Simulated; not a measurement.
# V(110) / 6.0 Å vacuum / V(110) under bias, part 2 of 2

How does V(110) / 6.0 Å vacuum / V(110) conduct as the bias rises, and where does the voltage fall?

unnamed code; plane-wave DFT, PBE, PAW files; density and current solved under bias between two reservoirs (Landauer), atoms on ideal sites; PAW set soft_1.

So far: Set-up; The bias sweep.

### 2. The bias sweep (continued)

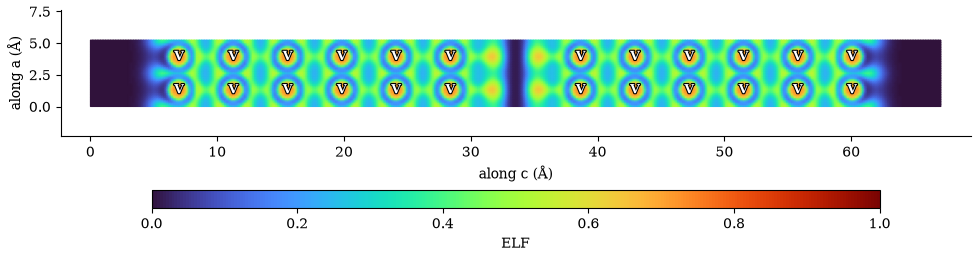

ELF in the ca plane at fractional y = 0.000, with atoms of V within 0.2 Å of it. It is the smooth field of the valence electrons, not physical close to the nuclei. The map starts off the cell's origin, so that atoms lie inside it.

The biased cycles converged, and the potential of a lead differs from one period to the next by at most 39 meV, within some hundredths of an eV as wanted.

By hand: at 2 V the transmission averages 0.0148 per spin between −V/2 and V/2, so I ≈ G0 T V = 7.748×10⁻⁵ S × 0.0148 × 2 V = 2.3e-6 A, against 2.3e-6 A from the program's sum.

### 3. Slope of the curve

This step: plane-wave DFT, PBE, PAW files; density and current solved under bias between two reservoirs (Landauer), differences of the sweep; PAW set soft_1.

dI/dV by differences against bias:

| bias (V) | dI/dV by differences (G0 a cell) |
| --- | --- |
| 0.150 | 0.0592 |
| 0.450 | -0.00214 |
| 0.800 | -0.0116 |
| 1.250 | 0.0115 |
| 1.750 | 0.0230 |

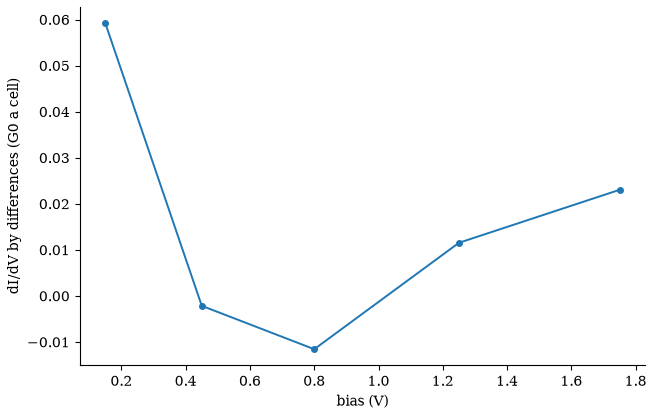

dI/dV by differences, plotted against bias.

### 4. The same junction, with changed settings

The same run once more with an input made wrong on purpose.

This step: plane-wave DFT, PBE, PAW files; density and current solved under bias between two reservoirs (Landauer), atoms on ideal sites; changed: scf.occupations = {"method": "fermi_dirac", "width": 5.0}; PAW set soft_1.

input.yaml reads:

```yaml
crystal:
  lattice:
    - [1.513, -2.1397051199, 0.0]
    - [1.513, 2.1397051199, 0.0]
    - [0.0, 0.0, 67.0735126372]
  atoms:
    - { symbol: V, position: [0.0, 0.0, 0.1043631044] }
    - { symbol: V, position: [0.5, 0.5, 0.1362639999] }
    - { symbol: V, position: [0.0, 0.0, 0.1681648954] }
    - { symbol: V, position: [0.5, 0.5, 0.200065791] }
    - { symbol: V, position: [0.0, 0.0, 0.2319666865] }
    - { symbol: V, position: [0.5, 0.5, 0.2638675821] }
    - { symbol: V, position: [0.0, 0.0, 0.2957684776] }
    - { symbol: V, position: [0.5, 0.5, 0.3276693731] }
    - { symbol: V, position: [0.0, 0.0, 0.3595702687] }
    - { symbol: V, position: [0.5, 0.5, 0.3914711642] }
    - { symbol: V, position: [0.0, 0.0, 0.4233720597] }
    - { symbol: V, position: [0.5, 0.5, 0.4552729553] }
    - { symbol: V, position: [0.5, 0.5, 0.5447270447] }
    - { symbol: V, position: [0.0, 0.0, 0.5766279403] }
    - { symbol: V, position: [0.5, 0.5, 0.6085288358] }
    - { symbol: V, position: [0.0, 0.0, 0.6404297313] }
    - { symbol: V, position: [0.5, 0.5, 0.6723306269] }
    - { symbol: V, position: [0.0, 0.0, 0.7042315224] }
    - { symbol: V, position: [0.5, 0.5, 0.7361324179] }
    - { symbol: V, position: [0.0, 0.0, 0.7680333135] }
    - { symbol: V, position: [0.5, 0.5, 0.799934209] }
    - { symbol: V, position: [0.0, 0.0, 0.8318351046] }
    - { symbol: V, position: [0.5, 0.5, 0.8637360001] }
    - { symbol: V, position: [0.0, 0.0, 0.8956368956] }
kpoints:
  mp_grid: { grid: [8, 8, 1] }
hamiltonian:
  xc: pbe
  pseudopotentials: { kind: paw, paw: { folder: soft_1 } }
scf:
  occupations: { method: fermi_dirac, width: 5.0 }
  max_iter: 80
output:
  current_voltage:
    leads: [[5, 7], [17, 19]]
    bias: [0.3, 0.6, 1.0, 1.5, 2.0]
    kmesh: [18, 18]
    de: 0.036
    electrode_ends: [11, 12]
  write_potential: true
  write_density: true
  volumetric_format: npy
```

Command:

```bash
$ dft run input.yaml --threads 4 --pin off --max-ram 15360MiB --backend cpu --events-out ev --progress --plain --runs-dir out
```

Numbers of over 12 decimals in the logs are rounded to 6 here.

Log:

```text
band count auto-derived: 1006 (N_el = 312.0; filled up to band 156; 188 by the electrons, moments and atoms)
Engine: dft, aarch64-unknown-linux-gnu
Pseudopotentials: kind: paw
Pseudopotential: V, paw, valence charge 13, recommended cutoff 420 eV (normal), soft_1/V.paw
Functional definition: PBE
  parameter kappa = 0.804
  parameter beta = 0.066725
  exchange = pbe_x(kappa = kappa, mu = beta*pi^2/3)
  correlation = pbe_c(beta = beta)
Crystal: 24 atoms, lattice volume = 434.284 Å³
Basis set: ecut = 420 eV, 8483 PW (Γ)
Bands: 1006, of which v1, the nominal top of the filled ones, is band 156 counted from 1 (155 counted from 0)
Symmetry: 8 space group operations
Space group: Cmmm (ITA 65), of the structure as read, at distance tolerance 7.6e-5 Å
k-points: 21 of 64
Non-local potential: V, projectors of the file, l = 0: 3, l = 1: 2, l = 2: 3, l = 3: 1
PAW form: soft (Blöchl's): semilocal exchange-correlation on the pseudo side does not see the compensation charge
PAW one-centre angular grid: V, 590 points (default); XC on 64 Gauss nodes
Initial density: superposition of atomic densities (neutral atoms: chi_scale 0, normalization atom)
Initial wavefunctions: pseudopotential atomic-orbital guess
Functional: x = pbe(κ = 0.804, μ = 0.219515), c = pbe(β = 0.066725)
SCF iter   1: F=—  HF=-70654.424872 eV  |F-HF|=—  |Δ(HF+E_count)|=         —  Δρ=4.65e-2  dr2=2.99e1  ethr=3.10e-3  ⟨swp⟩=4.2  Hψ=75233  notcnv=0
preconditioner: auto → LDOS  [metal: Δε(μ)=0.010 eV  Ē_g=45.298 eV  σ=5.000 eV  W_gap=0.00  n_scr=90 (ndim 8)  ℏωp=19.5 eV  f_vac=0.194  D(μ)=14.39/eV (n_scr^D=52)  β→1.0]
SCF iter   2: F=—  HF=-70654.518981 eV  |F-HF|=—  |Δ(HF+E_count)|=   9.41e-2  Δρ=3.98e-2  dr2=6.17e0  ethr=3.10e-3  ⟨swp⟩=2.0  Hψ=28687  notcnv=0
SCF iter   3: F=—  HF=-70652.703226 eV  |F-HF|=—  |Δ(HF+E_count)|=    1.82e0  Δρ=1.39e-2  dr2=9.82e-1  ethr=1.98e-3  ⟨swp⟩=2.0  Hψ=26267  notcnv=0
SCF iter   4: F=—  HF=-70652.451950 eV  |F-HF|=—  |Δ(HF+E_count)|=   2.51e-1  Δρ=2.38e-3  dr2=4.56e-2  ethr=3.15e-4  ⟨swp⟩=1.0  Hψ=24297  notcnv=0
SCF iter   5: F=—  HF=-70652.440860 eV  |F-HF|=—  |Δ(HF+E_count)|=   1.11e-2  Δρ=7.15e-4  dr2=4.20e-3  ethr=1.46e-5  ⟨swp⟩=2.0  Hψ=45524  notcnv=0
SCF iter   6: F=—  HF=-70652.440008 eV  |F-HF|=—  |Δ(HF+E_count)|=   8.52e-4  Δρ=1.03e-4  dr2=1.43e-4  ethr=1.35e-6  ⟨swp⟩=2.0  Hψ=47477  notcnv=0
SCF iter   7: F=—  HF=-70652.440000 eV  |F-HF|=—  |Δ(HF+E_count)|=   7.52e-6  Δρ=3.64e-5  dr2=1.13e-5  ethr=4.58e-8  ⟨swp⟩=2.6  Hψ=33442  notcnv=0
SCF iter   8: F=—  HF=-70652.440209 eV  |F-HF|=—  |Δ(HF+E_count)|=   2.08e-4  Δρ=9.67e-6  dr2=3.03e-7  ethr=3.61e-9  ⟨swp⟩=2.7  Hψ=32078  notcnv=0
iter 9 met the thresholds in force, and the SCF goes on: an eigenvalue changes by 894.99 meV, over its tolerance of 10.00 meV (output.eigenvalues, Limitations)
SCF iter   9: F=-70652.440202 eV  HF=-70652.440202 eV  |F-HF|=6.30e-8  |Δ(HF+E_count)|=   6.19e-6  Δρ=3.21e-6  dr2=7.67e-8  ethr=3.21e-11  ⟨swp⟩=12.9  Hψ=113824  notcnv=0
iter 10 met the thresholds in force, and the SCF goes on: an eigenvalue changes by 894.99 meV, over its tolerance of 10.00 meV (output.eigenvalues, Limitations)
SCF iter  10: F=-70652.440202 eV  HF=-70652.440202 eV  |F-HF|=1.86e-9  |Δ(HF+E_count)|=   3.59e-9  Δρ=4.77e-7  dr2=3.41e-9  ethr=2.46e-11  ⟨swp⟩=1.2  Hψ=51565  notcnv=0
```

Elapsed: 10 min, on 4 threads of Arm Neoverse V1, shared host; peak memory 8.8 GiB.

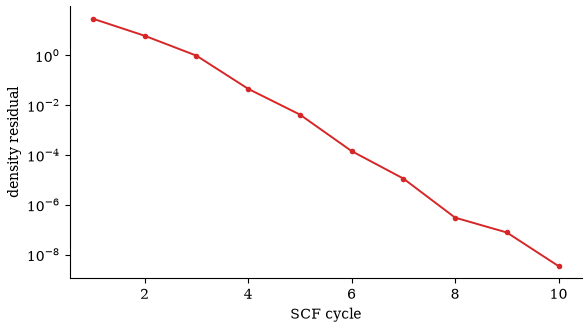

Residual by cycle in this run.

The run was cut off at its time limit.

After 10 cycles the residual stands at 3.4e-9.

The fault put into the input: a smearing of electronvolts (scf.occupations = {"method": "fermi_dirac", "width": 5.0}).

### 5. What came out

```yaml
conductance_at_0_v: 1.2e14 S/m²
current_density_at_0p3_v: 2.13e13 A/m²
current_density_at_0p6_v: 2.05e13 A/m²
current_density_at_1_v: 1.50e13 A/m²
current_density_at_1p5_v: 2.19e13 A/m²
current_density_at_2_v: 3.56e13 A/m²
voltage_drop_at_2_v: 1.98 V
```

In words: The junction passes 3.6e13 A/m² at 2 V and has a conductance of 1.2e14 S/m² at 0 V. With 0.097 G0 per surface cell the junction lies between tunnelling and contact. 99.2 % of the bias falls between the cuts in the two leads at 2 V, the rest at the reservoirs. I/V changes by a factor of 0.25 from 0.3 to 2 V: the curve is uneven. I/V reads 1, 0.48, 0.21, 0.21 and 0.25 of its value at 0.3 V along the sweep, and the conductance at 0 V is 1.6 of it. The current falls between 0.6 and 1 V, a negative differential conductance; with so few voltages its onset is rough. The conductance at 0 V is 1.6 times I/V at 0.3 V: the 0 V transmission averaged over ±0.15 eV is 0.091; the step from there to 0.059 is the change of the transmission under bias. At such a bias the atoms are still frozen at their places and the functional is that of the ground state; both are approximations. On every other k-point the current differs by up to 17 % (at 0.3 V), so the mesh isn't converged.

[Logs are printed without paths, hosts, clocks, repeated set-up lines and the standing remarks that a program may print on its own settings, such as how far it seeks lower states.]

[Hosts, paths, dates, database ids (printed as entryN), source tags and the programs' standing remarks are cut or masked in the printed files.]
